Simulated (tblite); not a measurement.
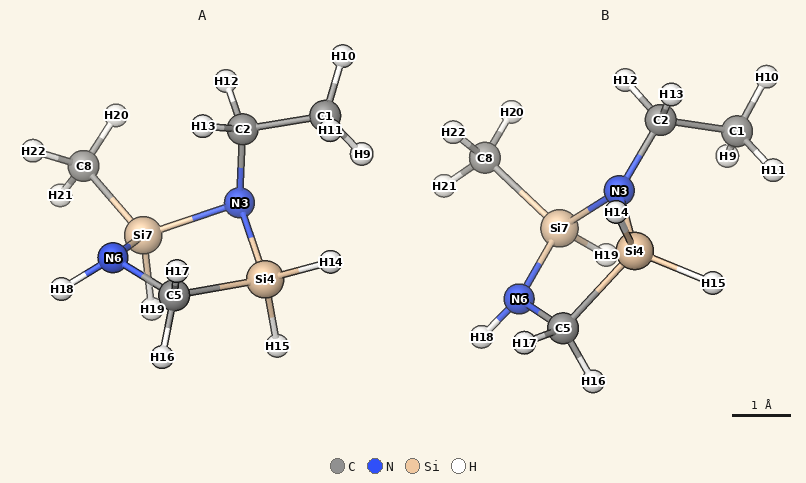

Two geometries of C$_{4}$H$_{14}$N$_{2}$Si$_{2}$, drawn at one scale. One is the start of a relaxation, the other its converged end. Style: ball-and-stick. Shown at a tilt.

Theory: GFN2-xTB geometry optimisation, gas phase in tblite 0.8.0. 

Which geometry has the lower energy?

Answer. Structure B is the relaxed one. The atom that moves furthest after the best rigid fit is H14 (2.74 Å). Largest moves by element: H 2.74 Å, Si 1.43 Å, C 1.10 Å, N 1.06 Å. Among the contacts that change: N3–Si4 1.783 → 1.720 Å, N6–Si7 1.769 → 1.712 Å, N3–Si7 1.800 → 1.744 Å, C2–H13 1.148 → 1.094 Å. Among the angles between lasting bonds that change: Si4–N3–Si7 96.3° → 114.3°, C2–N3–Si4 113.2° → 122.6°, N6–Si7–H19 106.7° → 115.7°. Groups turn about Si7–C8 by about 60°, C1–C2 by about 40°, Si4–C5 by about 30°. The energy falls by 1.251 eV in 249 geometry steps. The run took 2.4 s on 1 thread of Arm Neoverse V1, with other jobs on the host.
